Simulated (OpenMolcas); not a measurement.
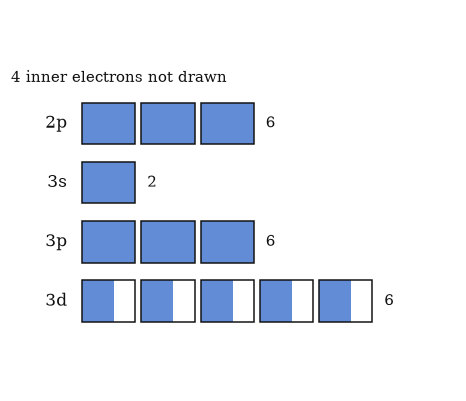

The outer shells of the leading configuration of the lowest level: a box for each of the 2l + 1 orbitals, shaded by the share of the shell that is filled, with the electron count at the right.

**Co³⁺ complex: multiconfigurational calculation (part 1 of 2)**

- system: Co³⁺ with 6 ligands (S; octahedron, 2.39 Å), neutralised by 6 outer point charges of +1.5 e, whose field is part of the energies.
- method: state-averaged CASSCF, active space 6 electrons in the shell 3d, basis ANO-RCC-VDZP on the metal and ANO-RCC-VDZP on the ligands, DKH2 scalar Hamiltonian, spin-orbit coupling by RASSI with atomic mean-field integrals (OpenMolcas)

## The program's output (extracts)
```
--- SEWARD ---
Basis set label: CO.ANO-RCC...5S4P2D1F.

      Electronic valence basis set:
      ------------------
      Associated Effective Charge  27.000000 au
      Associated Actual Charge     27.000000 au
      Nuclear Model: Point charge

      Shell  nPrim  nBasis  Cartesian Spherical Contaminant
         s      21       5        X
         p      15       4        X
         d      10       2                 X
         f       6       1                 X
                  Relativistic Douglas-Kroll-Hess integrals:
                    - DKH order of Hamiltonian: 2
                    - DKH order of Properties : 0
                  Atomic mean-field integrals
--- RASSCF ---
Wave function specifications:
      -----------------------------

      Number of closed shell electrons         126
      Number of electrons in active shells       6
      Max number of holes in RAS1 space          0
      Max nr of electrons in RAS3 space          0
      Number of inactive orbitals               63
      Number of active orbitals                  5
      Number of secondary orbitals              74
      Spin quantum number                      2.0
      State symmetry                             1
Orbital specifications:
      -----------------------

      Symmetry species                           1   2
                                                ag  au
      Frozen orbitals                            0   0
      Inactive orbitals                         30  33
      Active orbitals                            5   0
      RAS1 orbitals                              0   0
      RAS2 orbitals                              5   0
      RAS3 orbitals                              0   0
      Secondary orbitals                        34  40
      Deleted orbitals                           0   0
      Number of basis functions                 69  73
      Number of CSFs                             5
      Number of root(s) required                 5
      Iter CI   SX   CI       RASSCF       Energy    max ROT     max BLB   max BLB  Level Ln srch  Step   QN
          iter iter root      energy       change     param      element    value   shift minimum  type update
 Nr of preliminary CI iterations:   1
      Total energies have been shifted. Add                -3000.00 au
        1   1   11    0  -785.65206322    0.00E+00  -7.66E-02   33  39 1  4.15E-01*  1.65   0.00    SX    NO
        2   1   11    0  -786.76839267   -1.12E+00*  5.69E-02   30  64 1 -2.46E-01*  1.34   0.00    SX    NO
        3   1   11    0  -787.29471514   -5.26E-01*  4.22E-02   33  68 2 -1.63E-01*  1.27   0.00    SX    NO
        4   1   11    0  -787.50876939   -2.14E-01* -3.04E-02   33  68 2 -1.05E-01*  1.24   0.00    SX    NO
        5   1   11    0  -787.59365168   -8.49E-02* -3.29E-02   33  68 2 -6.92E-02*  1.21   2.50    LS   YES
        6   1   11    0  -787.64160633   -4.80E-02* -2.24E-02    8  42 1 -3.77E-02*  1.18   1.52    QN   YES
        7   1   11    0  -787.66179599   -2.02E-02* -1.83E-02   26  62 1  2.91E-02*  1.17   1.97    LS   YES
        8   1   10    0  -787.66811799   -6.32E-03*  9.87E-03   17  53 1  3.29E-02*  1.16   1.19    QN   YES
        9   1   10    0  -787.67625102   -8.13E-03*  1.21E-02   24  59 2  1.90E-02*  1.16   2.38    LS   YES
       10   1   10    0  -787.68028676   -4.04E-03*  4.20E-03   27  68 2  1.72E-02*  1.16   1.13    QN   YES
        ...
       20   1    6    0  -787.68329682   -1.88E-07* -7.70E-05   30  67 1  5.24E-05   1.17   1.43    QN   YES
       21   1    5    0  -787.68329688   -5.67E-08* -3.01E-05   18  56 2  3.49E-05   1.17   1.41    QN   YES
       22   1    5    0  -787.68329689   -1.48E-08* -1.09E-05   18  56 2  1.75E-05   1.17   1.34    QN   YES
       23   1    5    0  -787.68329690   -3.03E-09   6.17E-06    8  42 1 -8.95E-06   1.17   1.34    QN   YES
      Convergence after 23 iterations
       24   1    5    0  -787.68329690   -6.88E-10   6.17E-06    8  42 1 -5.16E-06   1.17   1.34    QN   YES
      Natural orbitals and occupation numbers for root  1
      sym 1:   2.000000   1.000000   1.000000   1.000000   1.000000
      Natural orbitals and occupation numbers for root  2
      sym 1:   1.000000   1.000000   1.000000   2.000000   1.000000
      Natural orbitals and occupation numbers for root  3
      sym 1:   1.000000   2.000000   1.000000   1.000000   1.000000
::    RASSCF root number  1 Total energy:  -3787.69281526
::    RASSCF root number  2 Total energy:  -3787.69281526
::    RASSCF root number  3 Total energy:  -3787.69281526
::    RASSCF root number  4 Total energy:  -3787.66901935
::    RASSCF root number  5 Total energy:  -3787.66901935
--- RASSCF ---
Wave function specifications:
      -----------------------------

      Number of closed shell electrons         126
      Number of electrons in active shells       6
      Max number of holes in RAS1 space          0
      Max nr of electrons in RAS3 space          0
      Number of inactive orbitals               63
      Number of active orbitals                  5
      Number of secondary orbitals              74
      Spin quantum number                      1.0
      State symmetry                             1
Orbital specifications:
      -----------------------

      Symmetry species                           1   2
                                                ag  au
      Frozen orbitals                            0   0
      Inactive orbitals                         30  33
      Active orbitals                            5   0
      RAS1 orbitals                              0   0
      RAS2 orbitals                              5   0
      RAS3 orbitals                              0   0
      Secondary orbitals                        34  40
      Deleted orbitals                           0   0
      Number of basis functions                 69  73
      Number of CSFs                            45
      Number of root(s) required                45
      Iter CI   SX   CI       RASSCF       Energy    max ROT     max BLB   max BLB  Level Ln srch  Step   QN
          iter iter root      energy       change     param      element    value   shift minimum  type update
 Nr of preliminary CI iterations:   1
      Total energies have been shifted. Add                -3000.00 au
        1   1    9    0  -787.52871967    0.00E+00  -1.51E-02   34  40 1 -2.34E-02*  1.21   0.00    SX    NO
        2   1    9    0  -787.53137025   -2.65E-03*  1.31E-02   24  35 1 -1.25E-02*  1.21   0.00    SX    NO
        3   1    9    0  -787.53284306   -1.47E-03* -9.62E-03   24  35 1 -9.20E-03*  1.20   0.00    SX    NO
        4   1    9    0  -787.53374596   -9.03E-04* -7.82E-03   24  35 1 -7.50E-03*  1.19   0.00    SX    NO
        5   1    9    0  -787.53432064   -5.75E-04* -1.12E-02   24  35 1 -5.87E-03*  1.19   2.50    LS   YES
        6   1    9    0  -787.53492217   -6.02E-04* -1.56E-02   22  36 1 -4.11E-03*  1.18   2.50    LS   YES
        7   1    9    0  -787.53532696   -4.05E-04* -4.54E-03   22  36 1 -4.48E-03*  1.17   1.29    QN   YES
        8   1    8    0  -787.53540406   -7.71E-05* -2.05E-03   22  36 1 -2.85E-03*  1.17   1.23    QN   YES
        9   1    8    0  -787.53543576   -3.17E-05* -1.73E-03   22  36 1 -1.74E-03*  1.17   1.74    QN   YES
       10   1    8    0  -787.53545377   -1.80E-05*  5.02E-04   22  50 1 -6.94E-04*  1.17   1.25    QN   YES
       11   1    7    0  -787.53545696   -3.19E-06* -3.70E-04   22  42 1 -6.13E-04*  1.17   1.60    QN   YES
       12   1    7    0  -787.53545845   -1.49E-06*  2.70E-04   22  42 1 -3.99E-04*  1.17   1.44    QN   YES
       13   1    6    0  -787.53545895   -4.97E-07* -1.72E-04   22  42 1 -2.14E-04*  1.17   1.46    QN   YES
       14   1    6    0  -787.53545911   -1.61E-07*  8.98E-05   22  42 1 -1.01E-04*  1.17   1.42    QN   YES
       15   1    6    0  -787.53545916   -4.97E-08* -5.19E-05   22  42 1 -4.59E-05   1.17   1.50    QN   YES
       16   1    5    0  -787.53545917   -1.82E-08* -2.65E-05   19  36 1  1.81E-05   1.17   1.40    QN   YES
       17   1    5    0  -787.53545918   -4.89E-09  -1.65E-05   22  43 1  7.74E-06   1.17   1.37    QN   YES
      Convergence after 17 iterations
       18   1    5    0  -787.53545918   -1.25E-09  -1.65E-05   22  43 1  4.53E-06   1.17   1.37    QN   YES
      Natural orbitals and occupation numbers for root  1
      sym 1:   0.090012   1.889102   1.082060   1.049726   1.889100
      Natural orbitals and occupation numbers for root  2
      sym 1:   1.889101   1.889102   0.090012   1.049726   1.082059
      Natural orbitals and occupation numbers for root  3
      sym 1:   1.082058   1.889102   0.090011   1.889102   1.049727
::    RASSCF root number  1 Total energy:  -3787.61409358
::    RASSCF root number  2 Total energy:  -3787.61409358
::    RASSCF root number  3 Total energy:  -3787.61409358
::    RASSCF root number  4 Total energy:  -3787.60253637
::    RASSCF root number  5 Total energy:  -3787.60253637
::    RASSCF root number  6 Total energy:  -3787.60253637
::    RASSCF root number  7 Total energy:  -3787.59560319
::    RASSCF root number  8 Total energy:  -3787.59560319
::    RASSCF root number  9 Total energy:  -3787.59560318
::    RASSCF root number 10 Total energy:  -3787.58455567
::    RASSCF root number 11 Total energy:  -3787.58455567
::    RASSCF root number 12 Total energy:  -3787.58455567
::    RASSCF root number 13 Total energy:  -3787.57700357
::    RASSCF root number 14 Total energy:  -3787.57700357
::    RASSCF root number 15 Total energy:  -3787.57540132
::    RASSCF root number 16 Total energy:  -3787.57540132
::    RASSCF root number 17 Total energy:  -3787.57540132
::    RASSCF root number 18 Total energy:  -3787.55878702
::    RASSCF root number 19 Total energy:  -3787.55878702
::    RASSCF root number 20 Total energy:  -3787.55872003
::    RASSCF root number 21 Total energy:  -3787.55872003
::    RASSCF root number 22 Total energy:  -3787.55872003
::    RASSCF root number 23 Total energy:  -3787.55743015
::    RASSCF root number 24 Total energy:  -3787.55646791
::    RASSCF root number 25 Total energy:  -3787.55646790
::    RASSCF root number 26 Total energy:  -3787.55646790
::    RASSCF root number 27 Total energy:  -3787.54150079
::    RASSCF root number 28 Total energy:  -3787.53267980
::    RASSCF root number 29 Total energy:  -3787.53267980
::    RASSCF root number 30 Total energy:  -3787.53267980
--- RASSCF ---
Wave function specifications:
      -----------------------------

      Number of closed shell electrons         126
      Number of electrons in active shells       6
      Max number of holes in RAS1 space          0
      Max nr of electrons in RAS3 space          0
      Number of inactive orbitals               63
      Number of active orbitals                  5
      Number of secondary orbitals              74
      Spin quantum number                      0.0
      State symmetry                             1
Orbital specifications:
      -----------------------

      Symmetry species                           1   2
                                                ag  au
      Frozen orbitals                            0   0
      Inactive orbitals                         30  33
      Active orbitals                            5   0
      RAS1 orbitals                              0   0
      RAS2 orbitals                              5   0
      RAS3 orbitals                              0   0
      Secondary orbitals                        34  40
      Deleted orbitals                           0   0
      Number of basis functions                 69  73
      Number of CSFs                            50
      Number of root(s) required                50
      Iter CI   SX   CI       RASSCF       Energy    max ROT     max BLB   max BLB  Level Ln srch  Step   QN
          iter iter root      energy       change     param      element    value   shift minimum  type update
 Nr of preliminary CI iterations:   1
      Total energies have been shifted. Add                -3000.00 au
        1   1    8    0  -787.46530981    0.00E+00  -6.52E-03   32  38 1 -8.98E-03*  1.17   0.00    SX    NO
        2   1    8    0  -787.46612386   -8.14E-04* -5.24E-03   32  38 1 -5.24E-03*  1.17   0.00    SX    NO
        3   1    9    0  -787.46659695   -4.73E-04* -4.15E-03   32  38 1 -3.88E-03*  1.16   0.00    SX    NO
        4   1    9    0  -787.46689718   -3.00E-04* -3.43E-03   27  32 1 -3.10E-03*  1.16   0.00    SX    NO
        5   1    9    0  -787.46709471   -1.98E-04* -5.01E-03   27  32 1 -2.55E-03*  1.16   2.50    LS   YES
        6   1    9    0  -787.46731081   -2.16E-04* -7.20E-03   22  36 1 -2.52E-03*  1.15   2.50    LS   YES
        7   1    8    0  -787.46747140   -1.61E-04* -3.27E-03   22  36 1 -2.54E-03*  1.15   1.40    QN   YES
        8   1    8    0  -787.46750547   -3.41E-05*  1.69E-03   22  36 1 -1.66E-03*  1.15   1.35    QN   YES
        9   1    8    0  -787.46752027   -1.48E-05* -1.17E-03   22  36 1 -9.82E-04*  1.14   1.72    QN   YES
       10   1    8    0  -787.46752992   -9.66E-06* -6.89E-04   22  42 1 -5.14E-04*  1.15   1.29    QN   YES
       11   1    7    0  -787.46753233   -2.40E-06* -5.45E-04   22  42 1 -4.40E-04*  1.15   1.48    QN   YES
       12   1    6    0  -787.46753336   -1.03E-06*  2.56E-04   22  42 1 -2.80E-04*  1.15   1.50    QN   YES
       13   1    7    0  -787.46753378   -4.25E-07*  1.69E-04   22  42 1 -1.12E-04*  1.15   1.46    QN   YES
       14   1    6    0  -787.46753392   -1.39E-07*  9.09E-05   22  50 1  7.95E-05   1.15   1.40    QN   YES
       15   1    6    0  -787.46753396   -4.11E-08*  3.62E-05   22  50 1  4.41E-05   1.15   1.50    QN   YES
       16   1    5    0  -787.46753398   -1.55E-08*  2.51E-05   22  42 1  1.56E-05   1.15   1.44    QN   YES
       17   1    5    0  -787.46753398   -4.95E-09   1.63E-05   22  42 1  1.57E-05   1.15   1.42    QN   YES
      Convergence after 17 iterations
       18   1    5    0  -787.46753398   -1.53E-09   1.63E-05   22  42 1  1.28E-05   1.15   1.42    QN   YES
      Natural orbitals and occupation numbers for root  1
      sym 1:   1.937637   1.937637   0.093544   1.937637   0.093544
      Natural orbitals and occupation numbers for root  2
      sym 1:   1.961692   1.964318   0.999675   1.007250   0.067064
      Natural orbitals and occupation numbers for root  3
      sym 1:   1.009692   1.959370   0.069417   1.964219   0.997301
::    RASSCF root number  1 Total energy:  -3787.58025907
::    RASSCF root number  2 Total energy:  -3787.56848817
::    RASSCF root number  3 Total energy:  -3787.56848817
::    RASSCF root number  4 Total energy:  -3787.56848817
::    RASSCF root number  5 Total energy:  -3787.55220069
::    RASSCF root number  6 Total energy:  -3787.55220069
::    RASSCF root number  7 Total energy:  -3787.55220069
::    RASSCF root number  8 Total energy:  -3787.54406150
::    RASSCF root number  9 Total energy:  -3787.54406150
::    RASSCF root number 10 Total energy:  -3787.53762194
::    RASSCF root number 11 Total energy:  -3787.53391355
::    RASSCF root number 12 Total energy:  -3787.53391355
::    RASSCF root number 13 Total energy:  -3787.53391355
::    RASSCF root number 14 Total energy:  -3787.52906837
::    RASSCF root number 15 Total energy:  -3787.52906837
::    RASSCF root number 16 Total energy:  -3787.52906837
::    RASSCF root number 17 Total energy:  -3787.52900263
::    RASSCF root number 18 Total energy:  -3787.51387386
::    RASSCF root number 19 Total energy:  -3787.51387386
::    RASSCF root number 20 Total energy:  -3787.50720746
::    RASSCF root number 21 Total energy:  -3787.50720746
::    RASSCF root number 22 Total energy:  -3787.50720746
::    RASSCF root number 23 Total energy:  -3787.50445420
::    RASSCF root number 24 Total energy:  -3787.50445420
::    RASSCF root number 25 Total energy:  -3787.50445420
::    RASSCF root number 26 Total energy:  -3787.49398723
::    RASSCF root number 27 Total energy:  -3787.47339033
::    RASSCF root number 28 Total energy:  -3787.47339033
::    RASSCF root number 29 Total energy:  -3787.47303412
::    RASSCF root number 30 Total energy:  -3787.46558397
```

(Continued in part 2.) Outcome of the run: converged.

The OpenMolcas run behind this (7 atoms in its input) took 52 s (wall time) on one thread of Arm Neoverse V2. Launch command: `OMP_NUM_THREADS=1 MOLCAS_MEM=2457 MOLCAS_PROJECT=a pymolcas a.inp > a.log`. The host was shared with other jobs.
